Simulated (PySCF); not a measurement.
# C2H3ClF2O2S: vibronic structure

Aim: compute the vibronic structure of C2H3ClF2O2S (`CC(F)(F)S(=O)(=O)Cl`).

Computed with PySCF 2.14.0 and routines of our own; the level stands in each step. Atoms count from 0.

## 1. The starting structure

11 atoms, charge 0, multiplicity 1; geometry from: GFN2-xTB.

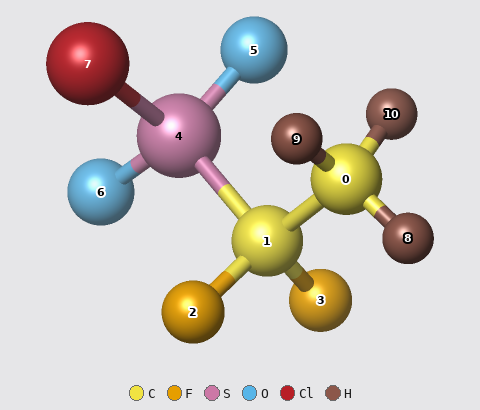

The starting geometry (carbon yellow, fluorine amber, sulfur pink, oxygen blue, chlorine red, hydrogen brown).

## 2. Vibronic structure: TDA B3LYP/def2-SVP

Job settings and geometry (Å):

```
{"job": {"kind": "vib", "xc": "B3LYP", "basis": "def2-SVP", "tda": true}, "charge": 0, "multiplicity": 1}
C     -1.206802     0.101761     0.623521
C     -0.288885     0.456578    -0.498217
F      0.082657     1.742421    -0.542014
F     -0.755414     0.132124    -1.715024
S      1.288050    -0.537871    -0.375289
O      0.928609    -1.897801    -0.156497
O      2.194595    -0.197691    -1.411474
Cl     2.036302     0.174178     1.364196
H     -2.189518     0.546811     0.470076
H     -0.786776     0.464000     1.558917
H     -1.297394    -0.981840     0.655840
```

Level: TDA B3LYP/def2-SVP vertical-gradient vibronic structure (displaced harmonic oscillators, Condon), gas phase.

Started as:

```
$ OMP_NUM_THREADS=1 python excited_run.py task.json out
```

The driver reads the jobs from task.json and runs them one after another.

Standard output:

```text
final grid: 51368 points
cycle   1  E = -1285.4718621454  dE =  2.026e+00  |g| = 1.468e+00  |ddm| = 3.916e+00
cycle   2  E = -1283.6892801603  dE =  1.783e+00  |g| = 3.392e+00  |ddm| = 4.497e+00
cycle   3  E = -1285.8647006738  dE = -2.175e+00  |g| = 2.728e-01  |ddm| = 3.514e+00
cycle   4  E = -1285.8747973356  dE = -1.010e-02  |g| = 1.909e-01  |ddm| = 5.409e-01
cycle   5  E = -1285.8818616713  dE = -7.064e-03  |g| = 5.156e-02  |ddm| = 2.131e-01
cycle   6  E = -1285.8823270196  dE = -4.653e-04  |g| = 2.176e-02  |ddm| = 6.236e-02
cycle   7  E = -1285.8824145829  dE = -8.756e-05  |g| = 5.329e-03  |ddm| = 2.242e-02
cycle   8  E = -1285.8824203828  dE = -5.800e-06  |g| = 1.125e-03  |ddm| = 5.971e-03
cycle   9  E = -1285.8824206776  dE = -2.948e-07  |g| = 2.788e-04  |ddm| = 1.581e-03
cycle  10  E = -1285.8824206931  dE = -1.551e-08  |g| = 1.026e-04  |ddm| = 3.770e-04
cycle  11  E = -1285.8824206952  dE = -2.182e-09  |g| = 2.543e-05  |ddm| = 1.363e-04
cycle  12  E = -1285.8824206954  dE = -1.401e-10  |g| = 1.038e-05  |ddm| = 3.580e-05
converged SCF energy = -1285.8824206954

Singlet excitations (eV, f): 6.083 (0.0025)  6.650 (0.0736)  6.804 (0.0031)  6.869 (0.0030)  7.740 (0.0038)  8.119 (0.1112)

State S1  6.0832 eV  f = 0.00254  H->L 0.94
  relaxed dipole 2.683 D, largest gradient of the excitation energy 0.1162 Eh/bohr
  mode    cm-1        S   lambda/meV  Raman
    9    329.9   40.6732    1663.9   1.000
    5    221.7   14.4166     396.2   0.160
   19   1163.5    0.8285     119.5   0.253
   10    378.5    2.3182     108.8   0.075
    8    318.3    2.6273     103.7   0.060
   13    524.3    1.3165      85.6   0.082
   18   1146.1    0.5837      82.9   0.173
   12    482.8    1.1663      69.8   0.061
    2    112.1    4.3599      60.6   0.012
   11    478.8    0.5193      30.8   0.027
   17   1083.0    0.2251      30.2   0.060
    4    154.3    0.3167       6.1   0.002
  reorganisation energy 2.7753 eV, total S 69.691, 0-0 3.3079 eV

State S2  6.6499 eV  f = 0.07357  H-1->L 0.84, H-4->L 0.09
  relaxed dipole 4.388 D, largest gradient of the excitation energy 0.0965 Eh/bohr
  mode    cm-1        S   lambda/meV  Raman
    9    329.9   32.5581    1331.9   1.000
    5    221.7   12.6646     348.1   0.176
   10    378.5    3.2344     151.8   0.131
    8    318.3    2.4371      96.2   0.070
   17   1083.0    0.6626      89.0   0.219
    7    284.5    2.3851      84.1   0.054
   14    650.7    0.9584      77.3   0.114
   18   1146.1    0.4399      62.5   0.163
   19   1163.5    0.3874      55.9   0.148
   11    478.8    0.6422      38.1   0.042
    2    112.1    2.4056      33.4   0.009
   13    524.3    0.4910      31.9   0.038
  reorganisation energy 2.4646 eV, total S 60.912, 0-0 4.1853 eV

State S6  8.1191 eV  f = 0.11116  H-4->L 0.50, H->L+1 0.23
  relaxed dipole 2.143 D, largest gradient of the excitation energy 0.0833 Eh/bohr
  mode    cm-1        S   lambda/meV  Raman
    9    329.9    6.8350     279.6   0.460
   13    524.3    3.5768     232.5   0.607
   19   1163.5    1.1955     172.5   1.000
    5    221.7    5.8052     159.5   0.176
   11    478.8    2.1161     125.6   0.300
   17   1083.0    0.4880      65.5   0.354
    8    318.3    1.6193      63.9   0.101
    7    284.5    1.7939      63.3   0.090
   18   1146.1    0.3746      53.2   0.304
   10    378.5    1.1280      52.9   0.100
    6    252.6    1.4822      46.4   0.058
   12    482.8    0.7737      46.3   0.111
  reorganisation energy 1.4931 eV, total S 30.425, 0-0 6.6260 eV

State T1  5.3944 eV  f = 0.00000  H->L 0.96
  relaxed dipole 3.032 D, largest gradient of the excitation energy 0.1252 Eh/bohr
  mode    cm-1        S   lambda/meV  Raman
    9    329.9   37.3577    1528.2   1.000
    5    221.7   17.7811     488.7   0.215
   13    524.3    4.3912     285.4   0.297
   10    378.5    2.8380     133.2   0.100
    8    318.3    2.0835      82.2   0.052
   19   1163.5    0.5251      75.8   0.175
   18   1146.1    0.4756      67.6   0.154
   12    482.8    0.9803      58.7   0.056
    2    112.1    4.0468      56.3   0.013
   14    650.7    0.2933      23.7   0.031
   17   1083.0    0.0843      11.3   0.024
   11    478.8    0.1822      10.8   0.010
  reorganisation energy 2.8441 eV, total S 71.756, 0-0 2.5502 eV
```

Wall time 32 s (1 thread of Arm Neoverse V1, shared host); peak memory 0.75 GiB.

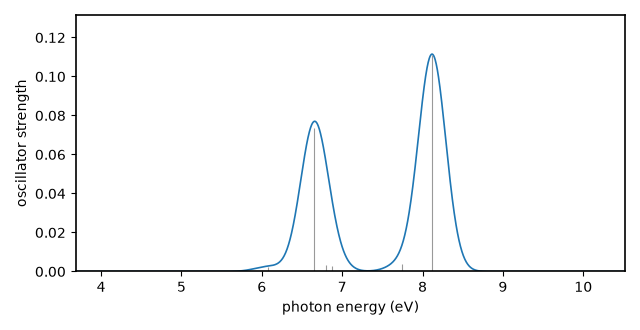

Absorption lines of the singlets. Lines are broadened to a width of 0.40 eV (Gaussian).

Orbitals, density, ELF and potential are computed afterwards from the orbital file.

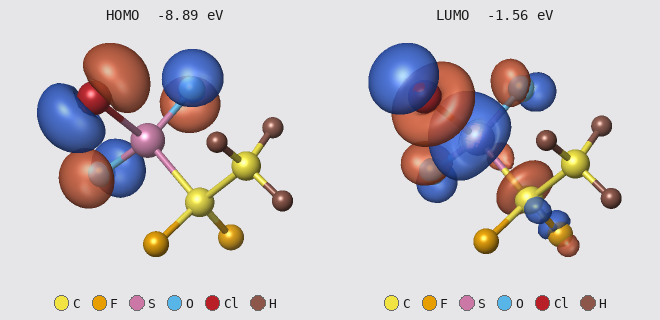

Frontier orbitals at B3LYP/def2-SVP; each surface holds 70 % of the orbital's density, blue and red mark the sign.

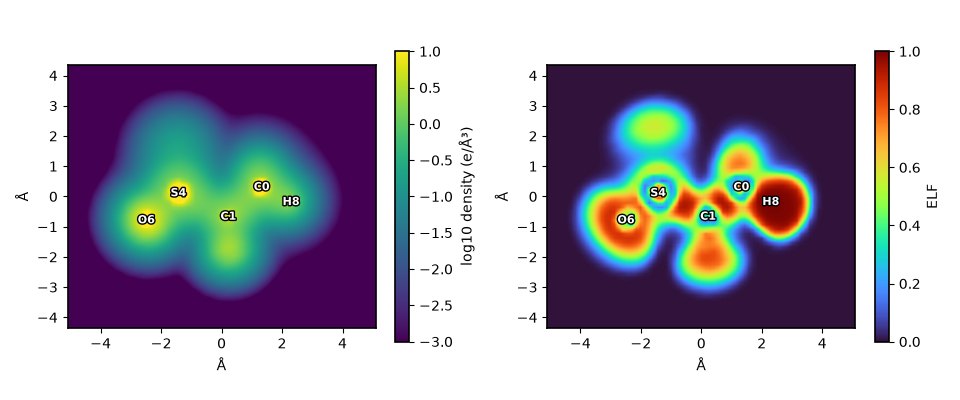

Density (left) and ELF (right) in a plane through or near 5 of the atoms.

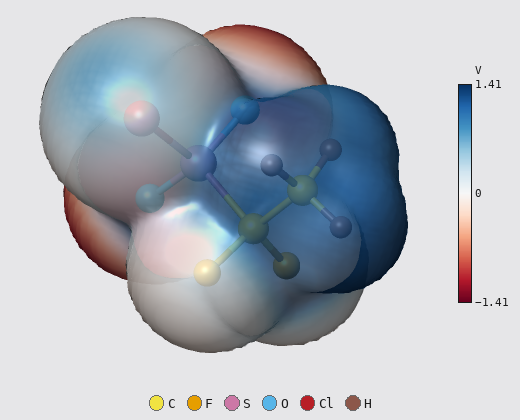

Electrostatic potential on the surface of density 0.002 e/bohr³; red is low, blue high. It runs from -1.22 V near O6 to 1.41 V near H8.

## 3. Outcome

| quantity | value |
| --- | --- |
| S1: vertical, reorganisation, 0-0, total S (step 2, TDA B3LYP/def2-SVP, modes from GFN2-xTB) | 6.08, 2.78, 3.31 eV; 69.7 |
| S2: vertical, reorganisation, 0-0, total S (step 2, TDA B3LYP/def2-SVP, modes from GFN2-xTB) | 6.65, 2.46, 4.19 eV; 60.9 |
| S6: vertical, reorganisation, 0-0, total S (step 2, TDA B3LYP/def2-SVP, modes from GFN2-xTB) | 8.12, 1.49, 6.63 eV; 30.4 |
| surface potential, least and greatest | -1.22 V and 1.41 V |

What this shows: In step 2 the harmonic model is doubtful. Where the total S runs above about 15, the geometry moves far on excitation and the harmonic model is stretched, so its 0-0 value is in doubt. The vibronic model keeps the ground-state modes (from xTB) and shifts them along the gradient alone, so it can miss much of the relaxation that a full optimisation finds. At B3LYP/def2-SVP, counted by nearest atom on the grid, the HOMO lies on Cl7 42 %; O5, O6 about 28 % each, the LUMO on Cl7 38 %; S4 31 %.
